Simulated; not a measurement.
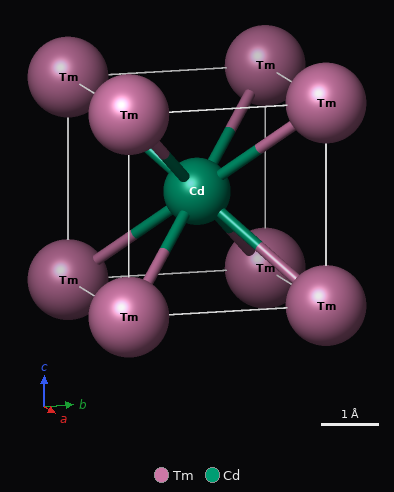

The structure as given in the input (ball-and-stick view of the cell of the calculation, seen slightly off an axis). An atom can appear more than once, as a periodic image. Near neighbours in the periodic cell (some may lie outside the picture): Tm has 8 Cd at 3.16 Å; Cd has 8 Tm at 3.16 Å.

TmCd: single-point calculation (part 1 of 3)

TmCd (Pm-3m, 2 atoms in the cell), computed with DFT PBE+U, spin-orbit coupling, plane waves, PAW, Ueff = 6 eV on Tm f.

The run did not end well. It belongs to a series of runs on one base structure; here: spin-orbit coupling, moments along [1, 1, 0].

**What the program printed**
```
Warning: output.stress: scf.convergence.dr2_threshold = 1e-9 eV is looser than the 2e-10 eV advised for a printed stress (1e-10 eV for each atom of the cell: 2). What an SCF threshold leaves in a stress goes as its square root, and in the free energy as the threshold itself, and one threshold admits the most on a small cell: of the crystals measured, under no hybrid functional and no lock of the moments, on runs that ended without the residual-converged pass, on stresses that held no estimate of that error, the worst erred by over 100 MPa in a component at 1e-7 eV an atom and by under 5 at 1e-10. Set scf.convergence.dr2_threshold to 2e-10 eV or tighter. The threshold is an SCF's pass mark: one that does not reach it within its budget of iterations ends unconverged, or closes short of it on a stop that the run arms, and scf.convergence.dr2_threshold's page says what that costs each kind of run
Warning: checkpoint.read: spin treatment differs: saved collinear, current noncollinear; the saved charge density seeds this run and the saved magnetisation is carried along the axis that this deck's starting moments share; the saved density holds an absolute magnetisation of 1.1e0 μB; saved orbitals are not carried; the saved PAW projector densities are carried along that axis; the saved DFT+U occupations are carried along that axis
Tm: projections on atomic orbitals take those of the free atom [Kr 4d10] 4f13 5s2 5p6 5d0 6s2, of charge +0.00 (hamiltonian.pseudopotentials.projection_atoms); the dataset's partial waves leave at most 2.3e-4 of an orbital's norm unspanned inside its sphere
Cd: projections on atomic orbitals take those of the free atom [Ar 3d10] 4s2 4p6 4d10 5s2, of charge +0.00 (hamiltonian.pseudopotentials.projection_atoms); the dataset's partial waves leave at most 9.2e-8 of an orbital's norm unspanned inside its sphere
Engine: dft, aarch64-unknown-linux-gnu
Pseudopotentials: kind: paw_fr
Pseudopotential: Tm, paw_fr, valence charge 23, recommended cutoff 420 eV (normal), Tm.paw#standard-fr
Pseudopotential: Cd, paw_fr, valence charge 20, recommended cutoff 420 eV (normal), Cd.paw#standard-fr
Functional definition: PBE
  parameter kappa = 0.804
  parameter beta = 0.06672455060314922
  exchange = pbe_x(kappa = kappa, mu = beta*pi^2/3)
  correlation = pbe_c(beta = beta)
Crystal: 2 atoms, lattice volume = 48.428 Å³
Basis set: ecut = 420 eV, 949 PW (Γ), exchange–correlation on 50×50×50 points (8 copies of the dense FFT grid, shifted against one another)
Bands: 52, of which v1, the nominal top of the filled ones, is band 43 counted from 1 (42 counted from 0)
Symmetry: 4 space group operations + 4 with time reversal
Magnetic group: BNS 65.486 (UNI 584), of the structure as read, at distance tolerance 3.6e-5 Å
k-points: 105 of 512 (time reversal used)
Projection manifold: j_resolved (fully-relativistic pseudo-atomic orbitals)
Non-local potential: Tm, projectors of the file, l = 0: 3, l = 1: 4, l = 2: 4, l = 3: 6
Non-local potential: Cd, projectors of the file, l = 0: 3, l = 1: 4, l = 2: 4, l = 3: 2
PAW form: soft (Blöchl's): semilocal exchange-correlation on the pseudo side does not see the compensation charge
PAW one-centre angular grid: Tm, 590 points (default); XC on 64 Gauss nodes
PAW one-centre angular grid: Cd, 590 points (default); XC on 64 Gauss nodes
Initial density: read from a saved state, or passed on in memory by an earlier SCF of this step, an earlier step, the calling program or the single point that the run made first
Starting moments: Σ|m| = 1.14 μB on 1 of 2 sites; this step starts from the density that it was given
Initial wavefunctions: pseudopotential atomic-orbital guess
Functional: x = pbe(κ = 0.804, μ = 0.2195149727645171), c = pbe(β = 0.06672455060314922)
iter 1 solved again at ethr=5.18e-5 eV; its pass at ethr=3.10e-3 eV (dr2=2.23e-2 eV) is discarded
```

The PBE+U single point with spin-orbit coupling behind this (2 atoms in its input) was stopped at its time limit after 5.6 min of wall time on 4 threads of Arm Neoverse V2, with a peak memory of 1.9 GiB. Command: `dft run input.yaml --threads 4 --pin off --max-ram 9216MiB --backend cpu --events-out ev --progress --plain --runs-dir out`. The host was shared with other jobs. The program was a development build.
